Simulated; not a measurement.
# The band structure of Ti₂CO₂ MXene monolayer

Ti₂CO₂ MXene monolayer; a = 3.010 Å in the plane. These bands were taken from a PBE calculation by the program (a plane-wave cutoff of 420 eV and 18 × 18 × 1 k-points). Zero is the top of the valence band.

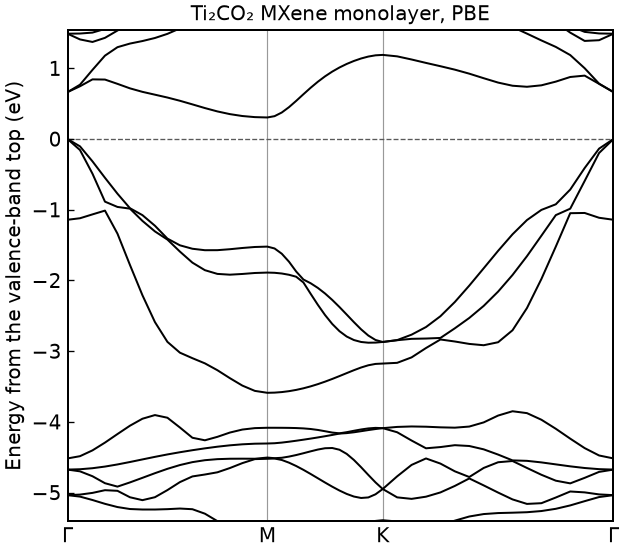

On the lines shown, the highest filled state is at Γ, the lowest empty one at M. That makes an indirect gap of 0.30 eV. Vertical transitions start at 0.66 eV, at Γ. The top valence bands (3 of them) reach down to −3.6 eV. Gaps from PBE tend to fall short of measured ones, often by a third or more.

The run (SCF, bands and DOS, PBE-D3(BJ), Ti2CO2, 5 atoms, k-mesh 18×18×1, cutoff 420 eV) took 10 s on 2 threads of Intel Xeon 6975P-C (Granite Rapids), shared host.
